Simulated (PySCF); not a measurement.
## LrH$_{2}$O (charge +3): single-point calculation

LrH$_{2}$O, charge +3, computed with RKS PBE0, Lr Stuttgart RSC 1997 with ECP60, O def2-SVP, H def2-SVP; non-relativistic Hamiltonian with a scalar-relativistic core potential; density fitting (PySCF 2.14.0).

It belongs to a series of runs on one base structure; here: finer grid at the relaxed geometry.

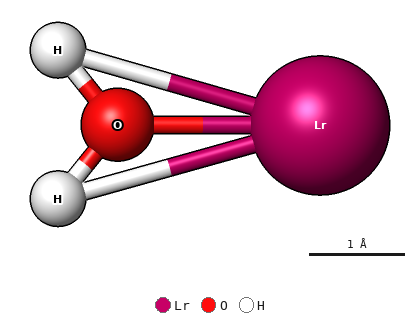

Fig. 1: The structure (ball-and-stick view, seen on its broad side). Sticks mark near contacts.

Key numbers:

```json
{"quantity": "outcome", "value": "converged"}
{"quantity": "total energy", "value": "−1083.473518 hartree"}
{"quantity": "HOMO", "value": "−28.62 eV"}
{"quantity": "LUMO", "value": "−21.63 eV"}
{"quantity": "largest force (length of the vector)", "value": "0.004 eV/Å"}
{"quantity": "hardware", "value": "2 threads of Arm Neoverse N1, 60 GiB of memory available, shared host"}
{"quantity": "wall time", "value": "21 s (CPU time 42 s)"}
{"quantity": "peak memory", "value": "1 GiB"}
```

Input file:
```python
mol = gto.M(atom='''
Lr     0.00000     0.00000     0.03050
O     -0.00000     0.00000     2.16621
H      0.78362    -0.00000     2.79374
H     -0.78362     0.00000     2.79374''',
    basis={'Lr': 'Stuttgart RSC 1997', 'O': 'def2-SVP', 'H': 'def2-SVP'},
    ecp={'Lr': 'Stuttgart RSC 1997'},
    charge=3, spin=0)
mf = dft.RKS(mol, xc='PBE0')
mf.grids.atom_grid = (75, 302)  # f atoms: at least (60, 302), unpruned
mf = mf.density_fit()  # Lr AutoAux, O def2-universal-JKFIT, H def2-universal-JKFIT
mf.conv_tol = 1e-09; mf.max_cycle = 55
mf.kernel(dm0)
```

The script is an equivalent of the set-up of the self-consistent field. The run itself was carried out by a driver, which started from the orbitals of the step before it where there was one and computed the further properties.

Launch command:
```bash
OMP_NUM_THREADS=2 python <driver script>
```

What the program printed:
```
init E= -1083.47351798449
  HOMO = -1.05181867305683  LUMO = -0.794754777995063  gap/eV = 6.99506
cycle= 1 E= -1083.47351796888  delta_E= 1.56e-08  |g|= 0.00118  |ddm|= 0.00386
  HOMO = -1.05182366098314  LUMO = -0.794771609767945  gap/eV = 6.99474
cycle= 2 E= -1083.47351754424  delta_E= 4.25e-07  |g|= 0.00376  |ddm|= 0.00164
  HOMO = -1.05182270319481  LUMO = -0.794756552936313  gap/eV = 6.99513
cycle= 3 E= -1083.47351801349  delta_E= -4.69e-07  |g|= 0.000167  |ddm|= 0.00127
  HOMO = -1.05181958386239  LUMO = -0.794758680097665  gap/eV = 6.99498
cycle= 4 E= -1083.4735180149  delta_E= -1.4e-09  |g|= 1.73e-05  |ddm|= 6.98e-05
  HOMO = -1.05182292656739  LUMO = -0.794758200513783  gap/eV = 6.99509
cycle= 5 E= -1083.4735180149  delta_E= -7.05e-12  |g|= 1.05e-05  |ddm|= 1.53e-05
  HOMO = -1.05181819210085  LUMO = -0.794758404810189  gap/eV = 6.99495
```

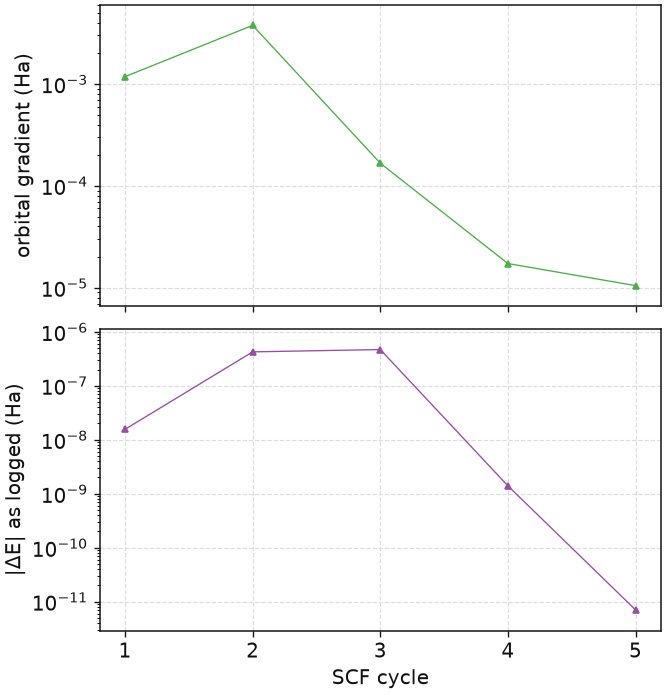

Fig. 2: Convergence of the self-consistent field: orbital gradient and size of the energy change against the SCF cycle. The residual comes down, with one marked jump up, by a factor of about 3, at step 2.

```
Extra cycle  E= -1083.47351801487  delta_E= 3.23e-11  |g|= 1.82e-05  |ddm|= 1.75e-05
converged SCF energy = -1083.47351801487
```

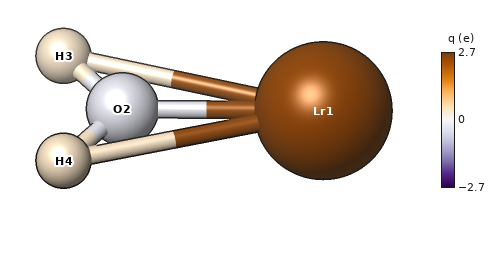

Fig. 3: Mulliken charges, as the colour of each atom (ball-and-stick view, seen at an oblique angle; atoms are numbered from 1 in the order of the input). By element: Lr +2.52, O −0.31 and H +0.39 e.
